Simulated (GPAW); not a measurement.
# Screening of a field by alpha-Al2Se3 ferroelectric layer monolayer, part 2 of 2

Aim: the dipole that a field along the normal induces in alpha-Al2Se3 ferroelectric layer monolayer.

GPAW 26.7.0; GPAW, PAW setups; layer in a repeated cell with vacuum, relaxation of atoms and in-plane cell (the session's first sound run).

So far. Step 5 (Field on): The dipole is now -0.176 e Å, against -0.12 in the run without a field.

### 8. In a field

Level of this step: GPAW, PAW setups; slab in vacuum (GPAW).

File run.py:

```python
import json
import numpy as np
from ase import Atoms
from gpaw import GPAW, PW
from gpaw.external import ConstantElectricField

slab = Atoms(
    ['Se', 'Al', 'Se', 'Al', 'Se'],
    positions=[
        [0.00000, -0.00000, 7.00000],
        [-0.00000, 2.18803, 8.13295],
        [-0.00000, 2.18803, 10.46756],
        [1.89489, 1.09402, 12.04588],
        [0.00000, 0.00000, 13.27187]],
    cell=[[3.78978, 0.0, 0.0], [-1.89489, 3.28205, 0.0], [0.0, 0.0, 20.2719]],
    pbc=[True, True, False])

slab.calc = GPAW(mode=PW(400), xc='PBE', kpts={'size': (9, 9, 1), 'gamma': True},
                 occupations={'name': 'fermi-dirac', 'width': 0.05}, nbands='200%',
                 convergence={'density': 1e-05}, maxiter=200,
                 poissonsolver={'dipolelayer': 'xy'},
                 external=ConstantElectricField(0.1, [0, 0, 1]),
                 symmetry={'tolerance': 1e-3}, txt='slab.txt')
result = {}
energy = slab.get_potential_energy()
fermi = slab.calc.get_fermi_level()
v = slab.calc.get_electrostatic_potential().mean((0, 1)) - fermi
n = slab.calc.get_pseudo_density().mean((0, 1))
L = slab.cell[2, 2]
z = np.arange(len(v)) * L / len(v)
low, high = slab.positions[:, 2].min(), slab.positions[:, 2].max()
below, above = np.interp([low - 4.8, high + 4.8], z, v)
slopes = [np.interp(x, z, np.gradient(v, z)) for x in (low - 4.8, high + 4.8)]
eps = np.array([[slab.calc.get_eigenvalues(k, s) for k in range(len(slab.calc.get_ibz_k_points()))]
                for s in range(slab.calc.get_number_of_spins())]) - fermi
top, bottom = eps[eps < 0].max(), eps[eps > 0].min()
dipole = slab.get_dipole_moment()[2]
print(f'energy {energy:.4f} eV, Fermi level {fermi:.4f} eV, dipole {dipole:.5f} e A')
print(f'potential 4.8 A off the faces, from the Fermi level: lower {below:.4f} eV, upper {above:.4f} eV')
print(f'slope of the potential there: lower {slopes[0]:.5f}, upper {slopes[1]:.5f} eV/A')
print(f'nearest levels on the mesh: {top:.4f} and {bottom:.4f} eV')
print('magnetic moment', round(slab.get_magnetic_moment(), 3))
result.update(energy=energy, fermi=fermi, dipole=dipole, below=below, above=above, slopes=slopes, edges=[top, bottom],
              z=z.tolist(), v=v.tolist(), n=n.tolist(), positions=slab.positions.tolist(),
              forces=slab.get_forces(apply_constraint=False).tolist(), moments=slab.get_magnetic_moments().tolist())
json.dump(result, open('result.json', 'w'))
```

Run with:

```
$ OMP_NUM_THREADS=1 OPENBLAS_NUM_THREADS=1 python run.py
```

Output:

```text
energy -21.9968 eV, Fermi level -0.0201 eV, dipole -0.06565 e A
potential 4.8 A off the faces, from the Fermi level: lower 4.2769 eV, upper 5.2321 eV
slope of the potential there: lower -0.00012, upper 0.00010 eV/A
nearest levels on the mesh: -0.8309 and 0.8215 eV
magnetic moment 0.0
```

Run time: 52 s. Hardware: 1 thread of Intel Xeon Platinum 8488C (Sapphire Rapids), shared host; peak memory 0.3 GiB.

The electrostatic potential energy of an electron (without an applied field's), less the Fermi level, planar mean oscillates, so the rows of the table below give means over windows of 1 Å about each position, cut where the curve ends. Its maxima inside the range that stand out by 2 % of the span (Å: eV): 7.7: -8.82, 9.4: 1.59, 11.3: -3.10, 12.6: -6.44. Its minima: 7.1: -16.7, 8.0: -9.72, 10.5: -14.6, 12.0: -8.47, 13.2: -15.1.

The electrostatic potential energy of an electron (without an applied field's), less the Fermi level, planar mean by z; means over each step:

```csv
z (Å),"electrostatic potential energy of an electron (without an applied field's), less the Fermi level, planar mean (eV)"
0,4.46
1,4.28
2,4.28
3,4.28
4,4.27
5,4.11
6,1.13
7,-12.7
8,-8.84
9,-0.748
10,-5.76
11,-6.88
12,-7.01
13,-11.0
14,-0.993
15,4.88
16,5.22
17,5.23
18,5.23
19,5.23
20,5.16
```

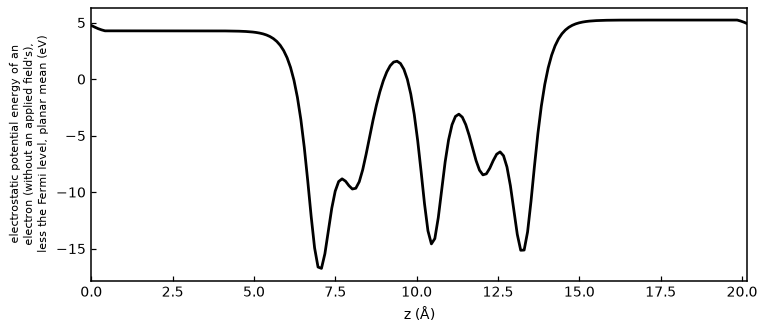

Electrostatic potential energy of an electron (without an applied field's), less the Fermi level, planar mean, plotted against z.

The dipole is now -0.0656 e Å, against -0.12 in the run without a field.

### 9. Field on

run.py: that of step 8 with these lines changed.

```diff
@@ -21,3 +21,3 @@
                  poissonsolver={'dipolelayer': 'xy'},
-                 external=ConstantElectricField(0.1, [0, 0, 1]),
+                 external=ConstantElectricField(0.2, [0, 0, 1]),
                  symmetry={'tolerance': 1e-3}, txt='slab.txt')
```

Output:

```text
energy -21.9930 eV, Fermi level -0.0218 eV, dipole -0.01056 e A
potential 4.8 A off the faces, from the Fermi level: lower 4.6799 eV, upper 4.8335 eV
slope of the potential there: lower -0.00017, upper 0.00008 eV/A
nearest levels on the mesh: -0.8122 and 0.7936 eV
magnetic moment 0.0
```

Elapsed: 56 s, on 1 thread; peak memory 0.3 GiB.

The dipole is now -0.0106 e Å, against -0.12 in the run without a field.

### 10. In a field

run.py: that of step 9 with these lines changed.

```diff
@@ -21,3 +21,3 @@
                  poissonsolver={'dipolelayer': 'xy'},
-                 external=ConstantElectricField(0.2, [0, 0, 1]),
+                 external=ConstantElectricField(0.3, [0, 0, 1]),
                  symmetry={'tolerance': 1e-3}, txt='slab.txt')
```

Output:

```text
energy -21.9947 eV, Fermi level -0.0248 eV, dipole 0.04462 e A
potential 4.8 A off the faces, from the Fermi level: lower 5.0854 eV, upper 4.4362 eV
slope of the potential there: lower -0.00022, upper 0.00006 eV/A
nearest levels on the mesh: -0.7931 and 0.7653 eV
magnetic moment 0.0
```

Elapsed: 56 s, on 1 thread; peak memory 0.3 GiB.

The dipole is now 0.0446 e Å, against -0.12 in the run without a field.

### 11. The series

The members are put on one axis.

This step: induced dipole against applied field (GPAW 26.7.0).

The dipole along the normal by field:

```csv
field (V/Å),dipole along the normal (e·Å)
-0.200,-0.231
-0.100,-0.176
-0.050,-0.148
0.000,-0.120
0.050,-0.0932
0.100,-0.0656
0.200,-0.0106
0.300,0.0446
```

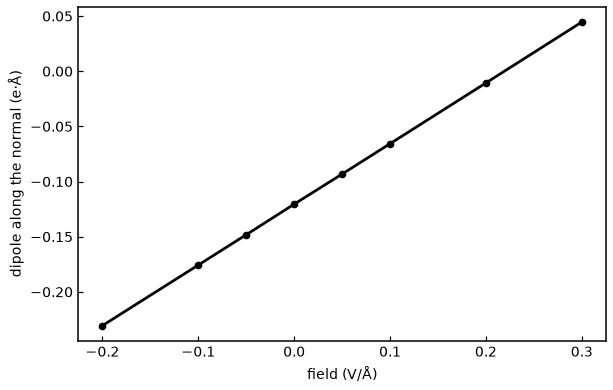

Dipole along the normal, plotted against field.

### 12. A changed run

One more run, with changed settings.

This step: GPAW, PAW setups; slab in vacuum (GPAW 26.7.0).

run.py: that of step 10 with these lines changed.

```diff
@@ -4,3 +4,2 @@
 from gpaw import GPAW, PW
-from gpaw.external import ConstantElectricField
 
@@ -17,7 +16,6 @@
 
-slab.calc = GPAW(mode=PW(400), xc='PBE', kpts={'size': (9, 9, 1), 'gamma': True},
+slab.calc = GPAW(mode=PW(400), xc='PBE', kpts={'size': (1, 1, 1), 'gamma': True},
                  occupations={'name': 'fermi-dirac', 'width': 0.05}, nbands='200%',
-                 convergence={'density': 1e-05}, maxiter=200,
+                 convergence={'density': 1e-05}, maxiter=75,
                  poissonsolver={'dipolelayer': 'xy'},
-                 external=ConstantElectricField(0.3, [0, 0, 1]),
                  symmetry={'tolerance': 1e-3}, txt='slab.txt')
```

Output:

```text
energy -3.6166 eV, Fermi level 0.1638 eV, dipole -0.07222 e A
potential 4.8 A off the faces, from the Fermi level: lower 4.3436 eV, upper 5.3976 eV
slope of the potential there: lower -0.00034, upper 0.00028 eV/A
nearest levels on the mesh: -1.0470 and 1.0127 eV
magnetic moment 0.0
```

It took 6.9 s on 1 thread; peak memory 0.17 GiB.

The run finished. A setting was moved off its sound value on purpose, so it serves as a test and not as the result.

The fault put into the input: one k-point (kpts = [1, 1]).

Side by side:

```csv
quantity,this run,sound run,difference
dipole along the normal (e·Å),-0.072218,-0.12045,0.0482
upper work function (eV),5.3976,5.6323,-0.235
lower work function (eV),4.3436,3.8766,0.467
upper ionisation energy (eV),6.4446,6.4811,-0.0365
```

One result that differs is the dipole along the normal, -0.0722 e·Å against -0.120 e·Å.

### 13. Results

```
work function, upper and lower face (Fermi level placed in the gap by the smearing) : 5.632 and 3.877 eV
ionisation energy from the upper face (highest filled level on the mesh)            : 6.48 eV
electron affinity from the upper face (lowest empty Kohn-Sham level on the mesh)    : 4.79 eV
dipole along the normal                                                             : -0.120 e Å
induced dipole per field                                                            : 0.550 e Å per V/Å
out-of-plane polarisability per area, α/(ε0 A)                                      : 8.01 Å
```

**Reading.** The field induces 0.550 e Å per V/Å, a polarisable thickness α/(ε0 A) of 8.01 Å beside 6.27 Å between the outermost nuclei. A perfect conductor would give the distance between its two image planes; a dielectric of thickness t gives t(1 - 1/ε). The two faces differ by 1.8 eV, the step that the slab's dipole makes (e p/(ε0 A) gives 1.8 eV), so the dipole layer is needed. The levels nearest the Fermi level on the mesh lie 1.69 eV apart, so the slab is gapped there: the smearing puts the Fermi level inside the gap, and from either face the ionisation energy is the work function plus 0.85 eV. Both are Kohn-Sham levels on the mesh, and semilocal gaps are too small, so the affinity tends to come out too large and the ionisation energy too small. The induced dipole is linear in the field over this range. The relaxation of atoms and cell ran in a fully periodic cell without the dipole layer, so the atoms of this polar layer felt a small spurious field. The layer's cell and atoms come from the relaxation; spin-orbit coupling and temperature are left out.

[Logs are printed without paths, hosts, clocks, repeated set-up lines and the standing remarks that a program may print on its own settings, such as how far it seeks lower states.]

[Hosts, paths, dates, database ids (printed as entryN), source tags and the programs' standing remarks are cut or masked in the printed files.]
